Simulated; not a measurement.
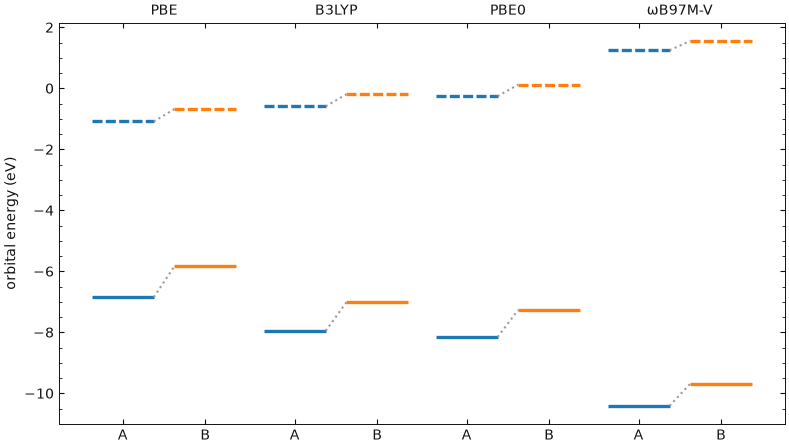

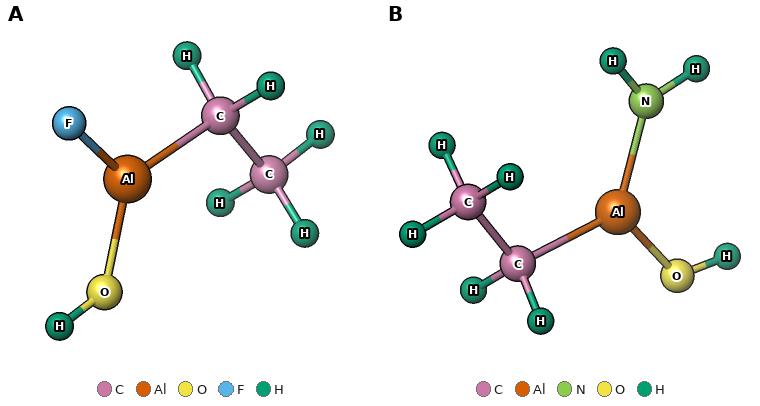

One change: A, C₂H₆AlFO (SMILES C[CH2][Al]([OH])[F]), becomes B, C₂H₈AlNO (SMILES C[CH2][Al]([NH2])[OH]). F on Al is replaced by NH₂. HOMO (solid) and LUMO (dashed) computed in def2-TZVPP at PBE0-D4/def2-TZVP geometries, both minima by their frequencies, gas phase. Empty levels above zero depend strongly on the basis.

What does the change do to HOMO and LUMO?

PBE: the HOMO rises by 1.01 eV, the LUMO rises by 0.41 eV, and the separation goes from 5.76 to 5.15 eV. B3LYP: the HOMO rises by 0.93 eV, the LUMO rises by 0.39 eV, and the separation goes from 7.36 to 6.82 eV. PBE0: the HOMO rises by 0.89 eV, the LUMO rises by 0.38 eV, and the separation goes from 7.90 to 7.38 eV. ωB97M-V: the HOMO rises by 0.72 eV, the LUMO rises by 0.31 eV, and the separation goes from 11.66 to 11.24 eV.

Do the functionals agree on the effect?

They agree on the direction for both levels; the HOMO shift lies between 0.72 and 1.01 eV and the LUMO shift between 0.31 and 0.41 eV, while the separations themselves differ by up to 6.1 eV between functionals.

Note: one conformer of each flexible molecule.
